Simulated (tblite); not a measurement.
Frequency calculation, with input and output: C₅H₁₂F₂Si₂

- system: C₅H₁₂F₂Si₂
- method: GFN2-xTB harmonic vibrations, gas phase (tblite 0.8.0)

It belongs to a series of runs on one base structure; here: H on Si replaced by CH2SiH3.

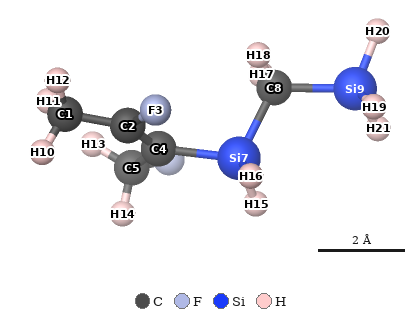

Figure 1. The structure as given in the input (ball-and-stick view, seen at a tilt; atoms are numbered from 1 in the order of the input). Bond lengths as drawn: C–C 1.33 to 1.49 Å, C–F 1.36 to 1.38 Å, C–H 1.09 to 1.10 Å, C–Si 1.90 Å and H–Si 1.46 to 1.47 Å.

### Input file
```
{"job": {"kind": "ir", "xc": "GFN2-xTB", "basis": "xTB"}, "charge": 0, "multiplicity": 1}
C     -3.111625    -0.401568    -1.066741
C     -1.700786     0.065319    -0.925763
F     -1.045825     0.070007    -2.120866
C     -1.032345     0.481305     0.140548
C     -1.672407     0.529415     1.487592
F     -0.745109     0.248280     2.465717
Si     0.784942     1.027450     0.022252
C      1.863679    -0.530527     0.055268
Si     3.727949    -0.192943    -0.024429
H     -3.785821     0.447726    -1.178889
H     -3.421390    -0.973792    -0.195956
H     -3.195183    -1.025302    -1.954243
H     -2.482140    -0.197494     1.613488
H     -2.049307     1.536509     1.704618
H      1.047117     1.906795     1.163674
H      0.939193     1.774856    -1.227942
H      1.641985    -1.096232     0.960809
H      1.581820    -1.169659    -0.782138
H      4.044249     0.574948    -1.229919
H      4.455304    -1.466406    -0.063818
H      4.146781     0.562958     1.156267
```

The first line tells a small driver script what to run in tblite; the rest is the geometry in Å.

Run on 1 CPU thread, shared host.

Launch command:
```bash
OMP_NUM_THREADS=1 python <driver script> task.json out
```

### Log
```
mode    cm-1     km/mol
  1      -6.0      1.80
  2      19.6      0.17
  3      38.2      1.66
  4      48.0      5.46
  5      63.8      0.34
  6     105.5      0.83
  7     135.2      4.36
  8     149.1      0.95
  9     165.9      6.02
 10     220.3      6.39
 11     285.8      4.53
 12     356.7      8.43
 13     422.4      2.11
 14     444.9     37.03
 15     476.0      4.20
 16     492.9      6.77
 17     514.5     33.38
 18     525.4      5.78
 19     586.1     23.72
 20     620.3     16.38
 21     694.9     45.04
 22     712.1    384.37
 23     716.5    112.52
 24     781.5      8.93
 25     791.0    204.15
 26     793.6    281.52
 27     804.4    582.58
 28     826.8     95.39
 29     895.9     48.80
 30     953.7     18.61
 31    1012.6     49.07
 32    1017.1     14.26
 33    1020.8     35.25
 34    1055.0      7.09
 35    1134.6    121.25
 36    1146.8     35.25
 37    1206.1    112.16
 38    1209.8     14.79
 39    1310.7      9.99
 40    1394.6     16.03
 41    1433.7      1.63
 42    1441.5      0.32
 43    1460.3      5.30
 44    1466.6     10.39
 45    1719.0    160.93
 46    2232.2    334.56
 47    2247.6     31.42
 48    2261.0    184.10
 49    2266.2    579.19
 50    2271.1    398.14
 51    2911.4     27.65
 52    2933.4     38.16
 53    2972.8     32.20
 54    2979.8      9.75
 55    2999.7     17.01
 56    3038.9     11.72
 57    3042.8      9.64
```

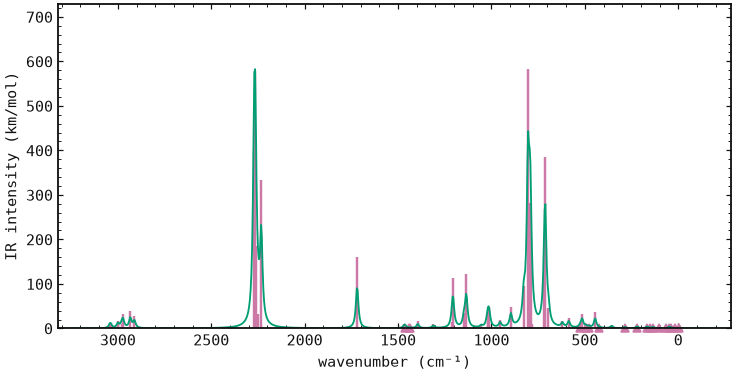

Figure 2. Harmonic infrared spectrum, unscaled: sticks (degenerate modes added up, dark ones marked on the axis) with a Lorentzian envelope of 16 cm⁻¹ full width, scaled to the tallest stick. 57 modes from 6i to 3043 cm⁻¹, none imaginary beyond the noise of the force constants (under 8i cm⁻¹). The strongest line is at 804 cm⁻¹ (583 km/mol).

### Summary

| quantity | value |
| --- | --- |
| outcome | converged |
| total energy | −808.7031 eV |
| zero-point energy | 92.6750 kcal/mol |
| wall time | 1.1 s |
| peak memory | 0.18 GiB |

Hardware used: one thread of Arm Neoverse V1. The machine was shared with other jobs.
